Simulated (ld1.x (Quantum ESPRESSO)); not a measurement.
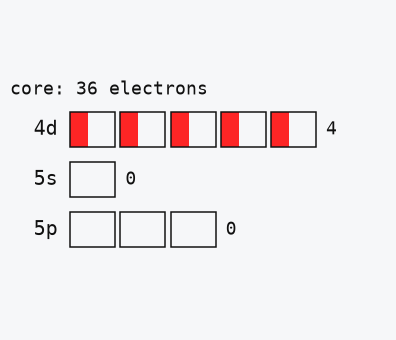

The valence shells of the reference configuration: a box for each of the 2l + 1 orbitals, shaded by the share of the shell that is filled, with the electron count at the right.

## Pseudopotential generation for Tc (part 1 of 2)

- system: technetium (Tc, Z = 43), core [Kr], reference valence 4d4 5s0 5p0 (an ion of charge +3), valence charge 7.
- method: PAW potential, BLYP, fully relativistic, made with ld1.x (Quantum ESPRESSO) 7.5

### Input
```
 &input
   title='Tc', zed=43., rel=2, dft='BLYP', iswitch=3,
   config='[Kr] 4d4 5s0 5p0', rel_dist='average',
   nld=5, rlderiv=3.25, eminld=-5.0, emaxld=5.0, deld=0.02
 /
 &inputp
   pseudotype=3, lpaw=.true., tm=.true., lloc=-1, rcloc=2.10,
   nlcc=.true., new_core_ps=.true., rcore=1.20,
   which_augfun='BESSEL', rmatch_augfun=1.70,
   file_pseudopw='Tc.UPF', file_wfcaegen='ae.wfc', file_wfcncgen='nc.wfc', file_beta='beta', file_chi='chi', file_wfcusgen='us.wfc'
 /
6
5S  1  0   0.00   0.00  2.55  2.70  0.0
5S  1  0   0.00  -1.35  2.55  2.70  0.0
5P  2  1   0.00   0.00  2.75  3.00  0.0
5P  2  1   0.00   2.85  2.75  3.00  0.0
4D  3  2   4.00   0.00  1.90  2.20  0.0
4D  3  2   0.00  -0.85  1.90  2.20  0.0
 &test
   configts(1)='4d4 5s0 5p0'
 /
```

### Input of the test run
```
 &input
   title='Tc', zed=43., rel=2, dft='BLYP', iswitch=2,
   config='[Kr] 4d4 5s0 5p0', rel_dist='average'
 /
 &test
   file_pseudo='Tc.UPF', nconf=8,
   configts(1)='4d4 5s0 5p0',
   configts(2)='4d5 5s2 5p0',
   configts(3)='4d5 5s1 5p0',
   configts(4)='4d5 5s0 5p0',
   configts(5)='4d5 5s1.5 5p0',
   configts(6)='4d3 5s0 5p0',
   configts(7)='4d6 5s1 5p0',
   configts(8)='4d5.5 5s1.5 5p0'
 /
```

Run as:
```bash
ld1.x < Tc.in > Tc.out
```

### Log
```
     Program LD1 v.7.5
     --------------------------- All-electron run ----------------------------

     Tc
     dirac relativistic calculation

     atomic number is 43.00
     dft =BLYP   lsd =0 sic =0 latt =0  beta=0.20 tr2=1.0E-14
     Exchange-correlation= BLYP
                           (   1   3   1   3   0   0   0)
     mesh =1231 r(mesh) = 100.86670 a.u. xmin = -7.00 dx = 0.01250
     1 Ry =  13.60569312 eV, c = 137.03599908

     n l j   nl                  e(Ry)          e(Ha)          e(eV)
     Spin orbit split results
     1 0 0.5 1S 1( 2.00)     -1535.6200      -767.8100    -20893.1740
     2 0 0.5 2S 1( 2.00)      -220.9958      -110.4979     -3006.8013
     2 1 0.5 2P 1( 2.00)      -203.9853      -101.9926     -2775.3610
     2 1 1.5 2P 1( 4.00)      -195.2885       -97.6443     -2657.0359
     3 0 0.5 3S 1( 2.00)       -40.3450       -20.1725      -548.9219
     3 1 0.5 3P 1( 2.00)       -33.8096       -16.9048      -460.0036
     3 1 1.5 3P 1( 4.00)       -32.3551       -16.1775      -440.2134
     4 0 0.5 4S 1( 2.00)        -7.6066        -3.8033      -103.4926
     4 1 0.5 4P 1( 2.00)        -5.6793        -2.8396       -77.2702
     4 1 1.5 4P 1( 4.00)        -5.4559        -2.7280       -74.2313
     3 2 1.5 3D 1( 4.00)       -20.7883       -10.3942      -282.8396
     3 2 2.5 3D 1( 6.00)       -20.5086       -10.2543      -279.0341
     4 2 1.5 4D 1( 1.60)        -2.5905        -1.2953       -35.2456
     4 2 2.5 4D 1( 2.40)        -2.5650        -1.2825       -34.8988
     5 0 0.5 5S 1( 0.00)        -2.0590        -1.0295       -28.0146
     5 1 0.5 5P 1( 0.00)        -1.6149        -0.8074       -21.9714
     5 1 1.5 5P 1( 0.00)        -1.5822        -0.7911       -21.5274
     Averaged results
     1 0     1S 1( 2.00)     -1535.6200      -767.8100    -20893.1740
     2 0     2S 1( 2.00)      -220.9958      -110.4979     -3006.8013
     2 1     2P 1( 6.00)      -198.1874       -99.0937     -2696.4776
     3 0     3S 1( 2.00)       -40.3450       -20.1725      -548.9219
     3 1     3P 1( 6.00)       -32.8399       -16.4200      -446.8101
     4 0     4S 1( 2.00)        -7.6066        -3.8033      -103.4926
     4 1     4P 1( 6.00)        -5.5304        -2.7652       -75.2443
     3 2     3D 1(10.00)       -20.6205       -10.3103      -280.5563
     4 2     4D 1( 4.00)        -2.5752        -1.2876       -35.0375
     5 0     5S 1( 0.00)        -2.0590        -1.0295       -28.0146
     5 1     5P 1( 0.00)        -1.5931        -0.7966       -21.6754

     final scf error:  7.6E-15 reached in  32 iterations

     Etot =   -8569.844388 Ry,   -4284.922194 Ha, -116598.672861 eV

     Ekin =    8902.709006 Ry,    4451.354503 Ha,  121127.526705 eV
     Encl =  -20617.916939 Ry,  -10308.958470 Ha, -280521.050709 eV
     Eh   =    3401.684050 Ry,    1700.842025 Ha,   46282.269282 eV
     Exc  =    -256.320505 Ry,    -128.160253 Ha,   -3487.418138 eV

     normalization and overlap integrals

     s(1S/1S) =  1.000000  <r> =   0.0343  <r2> =    0.0016  r(max) =   0.0224
     s(2S/2S) =  1.000000  <r> =   0.1492  <r2> =    0.0263  r(max) =   0.1257
     s(2P/2P) =  1.000000  <r> =   0.1271  <r2> =    0.0198  r(max) =   0.0979
     s(2P/2P) =  1.000000  <r> =   0.1318  <r2> =    0.0212  r(max) =   0.1017
     s(3S/3S) =  1.000000  <r> =   0.4153  <r2> =    0.1976  r(max) =   0.3730
     s(3P/3P) =  1.000000  <r> =   0.4091  <r2> =    0.1949  r(max) =   0.3593
     s(3P/3P) =  1.000000  <r> =   0.4197  <r2> =    0.2049  r(max) =   0.3684
     s(4S/4S) =  1.000000  <r> =   1.0506  <r2> =    1.2494  r(max) =   0.9525
     s(4P/4P) =  1.000000  <r> =   1.1378  <r2> =    1.4792  r(max) =   1.0013
     s(4P/4P) =  1.000000  <r> =   1.1662  <r2> =    1.5538  r(max) =   1.0266
     s(3D/3D) =  1.000000  <r> =   0.3970  <r2> =    0.1892  r(max) =   0.3092
     s(3D/3D) =  1.000000  <r> =   0.4004  <r2> =    0.1924  r(max) =   0.3131
     s(4D/4D) =  1.000000  <r> =   1.5183  <r2> =    2.7152  r(max) =   1.2230
     s(4D/4D) =  1.000000  <r> =   1.5309  <r2> =    2.7600  r(max) =   1.2384
     s(5S/5S) =  1.000000  <r> =   2.6196  <r2> =    7.6691  r(max) =   2.4020
     s(5P/5P) =  1.000000  <r> =   2.9938  <r2> =   10.0307  r(max) =   2.7218
     s(5P/5P) =  1.000000  <r> =   3.0490  <r2> =   10.4000  r(max) =   2.7907

     ------------------------ End of All-electron run ------------------------

     --------------------- Generating PAW atomic setup --------------------

      Generating local potential from pseudized AE potential:
      Matching radius rcloc =   2.1000

      Local pseudo, rcloc= 2.093 Estimated cut-off energy=     5.24 Ry

      Computing core charge for nlcc:

       r > 1.21 : true rho core
      Core charge pseudized with two Bessel functions
      Integrated core pseudo-charge :  11.87

     Fully relativistic calculation: |psi|^2

     Wfc 5S LC norm =  0.99993476 SC norm =  0.00006369 missing  0.00000155
     Speed at rcutus      0.554 a.u.,  v/c =  0.004040,  (v/c)^2 =  0.00001632

     Wfc 5P LC norm =  0.99994815 SC norm =  0.00005136 missing  0.00000049
     Speed at rcutus      0.583 a.u.,  v/c =  0.004256,  (v/c)^2 =  0.00001811

     Wfc 5P LC norm =  0.99994951 SC norm =  0.00004699 missing  0.00000350
     Speed at rcutus      0.596 a.u.,  v/c =  0.004350,  (v/c)^2 =  0.00001892

     Wfc 4D LC norm =  0.99983835 SC norm =  0.00016161 missing  0.00000003
     Speed at rcutus      0.474 a.u.,  v/c =  0.003457,  (v/c)^2 =  0.00001195

     Wfc 4D LC norm =  0.99984075 SC norm =  0.00015900 missing  0.00000026
     Speed at rcutus      0.486 a.u.,  v/c =  0.003548,  (v/c)^2 =  0.00001258
      Wfc-us  5S rcutus= 2.688  Estimated cut-off energy=     6.52 Ry
      Wfc-us  5S rcutus= 2.688  Estimated cut-off energy=     7.87 Ry
      Wfc-us  5P rcutus= 2.971  Estimated cut-off energy=     8.70 Ry
      Wfc-us  5P rcutus= 2.971  Estimated cut-off energy=     8.65 Ry
      Wfc-us  5P rcutus= 2.971  Estimated cut-off energy=     7.95 Ry
      Wfc-us  5P rcutus= 2.971  Estimated cut-off energy=    18.92 Ry
      Wfc-us  4D rcutus= 2.201  Estimated cut-off energy=    24.53 Ry
      Wfc-us  4D rcutus= 2.201  Estimated cut-off energy=    24.50 Ry
      Wfc-us  4D rcutus= 2.201  Estimated cut-off energy=    42.80 Ry
      Wfc-us  4D rcutus= 2.201  Estimated cut-off energy=    42.62 Ry

     Required augmentation: BESSEL   radius:    1.700000
     Suggested rho cutoff for augmentation:  33.80 Ry

     Estimated PAW energy = -269.460319 Ryd

     The PAW screened D coefficients
     2.34504     1.81031     0.00000     0.00000     0.00000     0.00000
     0.00000     0.00000     0.00000     0.00000
     1.81031     1.40208     0.00000     0.00000     0.00000     0.00000
     0.00000     0.00000     0.00000     0.00000
     0.00000     0.00000     0.98400     0.00000     1.40941     0.00000
     0.00000     0.00000     0.00000     0.00000
     0.00000     0.00000     0.00000     0.89682     0.00000     0.53585
     0.00000     0.00000     0.00000     0.00000
     0.00000     0.00000     1.40941     0.00000     2.26589     0.00000
     0.00000     0.00000     0.00000     0.00000
     0.00000     0.00000     0.00000     0.53585     0.00000     0.77340
     0.00000     0.00000     0.00000     0.00000
     0.00000     0.00000     0.00000     0.00000     0.00000     0.00000
    -1.49424     0.00000    -0.60127     0.00000
     0.00000     0.00000     0.00000     0.00000     0.00000     0.00000
     0.00000    -1.44880     0.00000    -0.59661
     0.00000     0.00000     0.00000     0.00000     0.00000     0.00000
    -0.60127     0.00000    -1.33288     0.00000
     0.00000     0.00000     0.00000     0.00000     0.00000     0.00000
     0.00000    -0.59661     0.00000    -1.23208

     The PAW descreened D coefficients (US)
     0.19508     0.13682     0.00000     0.00000     0.00000     0.00000
     0.00000     0.00000     0.00000     0.00000
     0.13682     0.09938     0.00000     0.00000     0.00000     0.00000
     0.00000     0.00000     0.00000     0.00000
     0.00000     0.00000    -0.06648     0.00000    -0.45296     0.00000
     0.00000     0.00000     0.00000     0.00000
     0.00000     0.00000     0.00000     0.00228     0.00000     0.30384
     0.00000     0.00000     0.00000     0.00000
     0.00000     0.00000    -0.45296     0.00000    -1.42449     0.00000
     0.00000     0.00000     0.00000     0.00000
     0.00000     0.00000     0.00000     0.30384     0.00000     1.12992
     0.00000     0.00000     0.00000     0.00000
     0.00000     0.00000     0.00000     0.00000     0.00000     0.00000
     1.36390     0.00000    -0.58532     0.00000
     0.00000     0.00000     0.00000     0.00000     0.00000     0.00000
     0.00000     1.32012     0.00000    -0.50942
     0.00000     0.00000     0.00000     0.00000     0.00000     0.00000
    -0.58532     0.00000    -3.61987     0.00000
     0.00000     0.00000     0.00000     0.00000     0.00000     0.00000
     0.00000    -0.50942     0.00000    -3.27102

     ------------------- End of pseudopotential generation -------------------

     --------------------------- All-electron run ----------------------------

     Tc
     dirac relativistic calculation

     atomic number is 43.00
     dft = SLA  LYP  B88  BLYP   lsd =0 sic =0 latt =0  beta=0.20 tr2=1.0E-14
     Exchange-correlation=  SLA  LYP  B88  BLYP
                           (   1   3   1   3   0   0   0)
     mesh =1231 r(mesh) = 100.86670 a.u. xmin = -7.00 dx = 0.01250
     1 Ry =  13.60569312 eV, c = 137.03599908

     n l j   nl                  e(Ry)          e(Ha)          e(eV)
     Spin orbit split results
     1 0 0.5 1S 1( 2.00)     -1535.6200      -767.8100    -20893.1740
     2 0 0.5 2S 1( 2.00)      -220.9958      -110.4979     -3006.8013
     2 1 0.5 2P 1( 2.00)      -203.9853      -101.9926     -2775.3610
     2 1 1.5 2P 1( 4.00)      -195.2885       -97.6443     -2657.0359
     3 0 0.5 3S 1( 2.00)       -40.3450       -20.1725      -548.9219
     3 1 0.5 3P 1( 2.00)       -33.8096       -16.9048      -460.0036
     3 1 1.5 3P 1( 4.00)       -32.3551       -16.1775      -440.2134
     4 0 0.5 4S 1( 2.00)        -7.6066        -3.8033      -103.4926
     4 1 0.5 4P 1( 2.00)        -5.6793        -2.8396       -77.2702
     4 1 1.5 4P 1( 4.00)        -5.4559        -2.7280       -74.2313
     3 2 1.5 3D 1( 4.00)       -20.7883       -10.3942      -282.8396
     3 2 2.5 3D 1( 6.00)       -20.5086       -10.2543      -279.0341
     4 2 1.5 4D 1( 1.60)        -2.5905        -1.2953       -35.2456
     4 2 2.5 4D 1( 2.40)        -2.5650        -1.2825       -34.8988
     5 0 0.5 5S 1( 0.00)        -2.0590        -1.0295       -28.0146
     5 1 0.5 5P 1( 0.00)        -1.6149        -0.8074       -21.9714
     5 1 1.5 5P 1( 0.00)        -1.5822        -0.7911       -21.5274
     Averaged results
     1 0     1S 1( 2.00)     -1535.6200      -767.8100    -20893.1740
     2 0     2S 1( 2.00)      -220.9958      -110.4979     -3006.8013
     2 1     2P 1( 6.00)      -198.1874       -99.0937     -2696.4776
     3 0     3S 1( 2.00)       -40.3450       -20.1725      -548.9219
     3 1     3P 1( 6.00)       -32.8399       -16.4200      -446.8101
     4 0     4S 1( 2.00)        -7.6066        -3.8033      -103.4926
     4 1     4P 1( 6.00)        -5.5304        -2.7652       -75.2443
     3 2     3D 1(10.00)       -20.6205       -10.3103      -280.5563
     4 2     4D 1( 4.00)        -2.5752        -1.2876       -35.0375
     5 0     5S 1( 0.00)        -2.0590        -1.0295       -28.0146
     5 1     5P 1( 0.00)        -1.5931        -0.7966       -21.6754

     final scf error:  7.6E-15 reached in  32 iterations

     Etot =   -8569.844388 Ry,   -4284.922194 Ha, -116598.672861 eV

     Ekin =    8902.709006 Ry,    4451.354503 Ha,  121127.526705 eV
     Encl =  -20617.916939 Ry,  -10308.958470 Ha, -280521.050709 eV
     Eh   =    3401.684050 Ry,    1700.842025 Ha,   46282.269282 eV
     Exc  =    -256.320505 Ry,    -128.160253 Ha,   -3487.418138 eV

     normalization and overlap integrals

     s(1S/1S) =  1.000000  <r> =   0.0343  <r2> =    0.0016  r(max) =   0.0224
     s(2S/2S) =  1.000000  <r> =   0.1492  <r2> =    0.0263  r(max) =   0.1257
     s(2P/2P) =  1.000000  <r> =   0.1271  <r2> =    0.0198  r(max) =   0.0979
     s(2P/2P) =  1.000000  <r> =   0.1318  <r2> =    0.0212  r(max) =   0.1017
     s(3S/3S) =  1.000000  <r> =   0.4153  <r2> =    0.1976  r(max) =   0.3730
     s(3P/3P) =  1.000000  <r> =   0.4091  <r2> =    0.1949  r(max) =   0.3593
     s(3P/3P) =  1.000000  <r> =   0.4197  <r2> =    0.2049  r(max) =   0.3684
     s(4S/4S) =  1.000000  <r> =   1.0506  <r2> =    1.2494  r(max) =   0.9525
     s(4P/4P) =  1.000000  <r> =   1.1378  <r2> =    1.4792  r(max) =   1.0013
     s(4P/4P) =  1.000000  <r> =   1.1662  <r2> =    1.5538  r(max) =   1.0266
     s(3D/3D) =  1.000000  <r> =   0.3970  <r2> =    0.1892  r(max) =   0.3092
     s(3D/3D) =  1.000000  <r> =   0.4004  <r2> =    0.1924  r(max) =   0.3131
     s(4D/4D) =  1.000000  <r> =   1.5183  <r2> =    2.7152  r(max) =   1.2230
     s(4D/4D) =  1.000000  <r> =   1.5309  <r2> =    2.7600  r(max) =   1.2384
     s(5S/5S) =  1.000000  <r> =   2.6196  <r2> =    7.6691  r(max) =   2.4020
     s(5P/5P) =  1.000000  <r> =   2.9938  <r2> =   10.0307  r(max) =   2.7218
     s(5P/5P) =  1.000000  <r> =   3.0490  <r2> =   10.4000  r(max) =   2.7907

     ------------------------ End of All-electron run ------------------------

     Computing logarithmic derivative in   3.26275
     Computing logarithmic derivative in   3.26275
     Computing the partial wave expansion
     R is outside the sphere for l=    0 j= 0.50
     R is outside the sphere for l=    0 j= 0.50
     R is outside the sphere for l=    1 j= 0.50
     R is outside the sphere for l=    1 j= 0.50
     R is outside the sphere for l=    1 j= 1.50
     R is outside the sphere for l=    1 j= 1.50
     R is outside the sphere for l=    2 j= 1.50
     R is outside the sphere for l=    2 j= 1.50
     R is outside the sphere for l=    2 j= 2.50
     R is outside the sphere for l=    2 j= 2.50

     ---------------------- Testing the pseudopotential ----------------------

     Tc
     dirac relativistic calculation

     atomic number is 43.00   valence charge is  7.00
     dft = SLA  LYP  B88  BLYP   lsd =0 sic =0 latt =0  beta=0.20 tr2=1.0E-14
     mesh =1231 r(mesh) = 100.86670 xmin = -7.00 dx = 0.01250

     n l  j  nl             e AE (Ry)       e PS (Ry)    De AE-PS (Ry)
     3 2 1.5 4D   1( 1.60)       -2.59050       -2.59050        0.00000
     3 2 2.5 4D   1( 2.40)       -2.56502       -2.56502        0.00000
     1 0 0.5 5S   1( 0.00)       -2.05903       -2.05904        0.00000
     2 1 0.5 5P   1( 0.00)       -1.61487       -1.61487        0.00000
     2 1 1.5 5P   1( 0.00)       -1.58223       -1.58224        0.00000

     eps = 5.2E-15  iter =  4

     Etot =   -8569.844388 Ry,   -4284.922194 Ha, -116598.672861 eV
     Etotps =  -269.460324 Ry,    -134.730162 Ha,   -3666.194472 eV

     Ekin =      48.337058 Ry,      24.168529 Ha,     657.659174 eV
     Encl =     -70.964987 Ry,     -35.482494 Ha,    -965.527839 eV
     Ehrt =       9.488107 Ry,       4.744053 Ha,     129.092266 eV
     Ecxc =    -256.320501 Ry,    -128.160250 Ha,   -3487.418073 eV
     (Ecc =     -19.210849 Ry,      -9.605424 Ha,    -261.376913 eV)

     ---------------------- End of pseudopotential test ----------------------
```

### Output of the test run (extracts)
```
     ---------------------- Testing the pseudopotential ----------------------

     Tc
     dirac relativistic calculation

     atomic number is 43.00   valence charge is  7.00
     dft =SLA  LYP  B88  BLYP   lsd =0 sic =0 latt =0  beta=0.20 tr2=1.0E-14
     mesh =1231 r(mesh) = 100.86670 xmin = -7.00 dx = 0.01250

     n l  j  nl             e AE (Ry)       e PS (Ry)    De AE-PS (Ry)
     3 2 1.5 4D   1( 1.60)       -2.59050       -2.59050        0.00000
     3 2 2.5 4D   1( 2.40)       -2.56502       -2.56502        0.00000
     1 0 0.5 5S   1( 0.00)       -2.05903       -2.05904        0.00000
     2 1 0.5 5P   1( 0.00)       -1.61487       -1.61487        0.00000
     2 1 1.5 5P   1( 0.00)       -1.58223       -1.58224        0.00000

     eps = 5.5E-15  iter =  4

     Etot =   -8569.844388 Ry,   -4284.922194 Ha, -116598.672862 eV
     Etotps =  -269.460324 Ry,    -134.730162 Ha,   -3666.194472 eV

     Ekin =      48.337058 Ry,      24.168529 Ha,     657.659174 eV
     Encl =     -70.964987 Ry,     -35.482494 Ha,    -965.527839 eV
     Ehrt =       9.488107 Ry,       4.744053 Ha,     129.092266 eV
     Ecxc =    -256.320501 Ry,    -128.160250 Ha,   -3487.418073 eV
     (Ecc =     -19.210849 Ry,      -9.605424 Ha,    -261.376913 eV)

     ---------------------- End of pseudopotential test ----------------------

     ---------------------- Testing the pseudopotential ----------------------

     Tc
     dirac relativistic calculation

     atomic number is 43.00   valence charge is  7.00
     dft =SLA  LYP  B88  BLYP   lsd =0 sic =0 latt =0  beta=0.20 tr2=1.0E-14
     mesh =1231 r(mesh) = 100.86670 xmin = -7.00 dx = 0.01250

     n l  j  nl             e AE (Ry)       e PS (Ry)    De AE-PS (Ry)
     3 2 1.5 4D   1( 2.00)       -0.48959       -0.47825       -0.01135  !
     3 2 2.5 4D   1( 3.00)       -0.46855       -0.45754       -0.01101  !
     1 0 0.5 5S   1( 2.00)       -0.36426       -0.36455        0.00029
     2 1 0.5 5P   1( 0.00)       -0.10493       -0.10659        0.00166
     2 1 1.5 5P   1( 0.00)       -0.09541       -0.09717        0.00177

     eps = 7.6E-15  iter = 22

     Etot =   -8573.644387 Ry,   -4286.822193 Ha, -116650.374474 eV
     Etotps =  -273.248738 Ry,    -136.624369 Ha,   -3717.738478 eV
     dEtot_ae =      -3.799998 Ry
     dEtot_ps =      -3.788415 Ry,   Delta E=      -0.011584 Ry

     Ekin =      54.956744 Ry,      27.478372 Ha,     747.724597 eV
     Encl =     -90.937382 Ry,     -45.468691 Ha,   -1237.266111 eV
     Ehrt =      20.860366 Ry,      10.430183 Ha,     283.819732 eV
     Ecxc =    -258.128466 Ry,    -129.064233 Ha,   -3512.016697 eV
     (Ecc =     -19.210849 Ry,      -9.605424 Ha,    -261.376913 eV)

     ---------------------- End of pseudopotential test ----------------------

     ---------------------- Testing the pseudopotential ----------------------

     Tc
     dirac relativistic calculation

     atomic number is 43.00   valence charge is  7.00
     dft =SLA  LYP  B88  BLYP   lsd =0 sic =0 latt =0  beta=0.20 tr2=1.0E-14
     mesh =1231 r(mesh) = 100.86670 xmin = -7.00 dx = 0.01250

     n l  j  nl             e AE (Ry)       e PS (Ry)    De AE-PS (Ry)
     3 2 1.5 4D   1( 2.00)       -1.03904       -1.02443       -0.01461  !
     3 2 2.5 4D   1( 3.00)       -1.01732       -1.00306       -0.01426  !
     1 0 0.5 5S   1( 1.00)       -0.84012       -0.83946       -0.00066
     2 1 0.5 5P   1( 0.00)       -0.51942       -0.52013        0.00071
     2 1 1.5 5P   1( 0.00)       -0.50274       -0.50368        0.00094

     eps = 2.9E-15  iter = 16

     Etot =   -8573.047306 Ry,   -4286.523653 Ha, -116642.250777 eV
     Etotps =  -272.651874 Ry,    -136.325937 Ha,   -3709.617731 eV
     dEtot_ae =      -3.202918 Ry
     dEtot_ps =      -3.191551 Ry,   Delta E=      -0.011367 Ry

     Ekin =      54.512099 Ry,      27.256050 Ha,     741.674895 eV
     Encl =     -86.702823 Ry,     -43.351412 Ha,   -1179.652004 eV
     Ehrt =      17.317400 Ry,       8.658700 Ha,     235.615232 eV
     Ecxc =    -257.778551 Ry,    -128.889275 Ha,   -3507.255854 eV
     (Ecc =     -19.210849 Ry,      -9.605424 Ha,    -261.376913 eV)

     ---------------------- End of pseudopotential test ----------------------
```

(Continued in part 2.) Outcome of the run: generated.

The run behind this took 2.5 s (wall time) on one thread (processor not recorded).
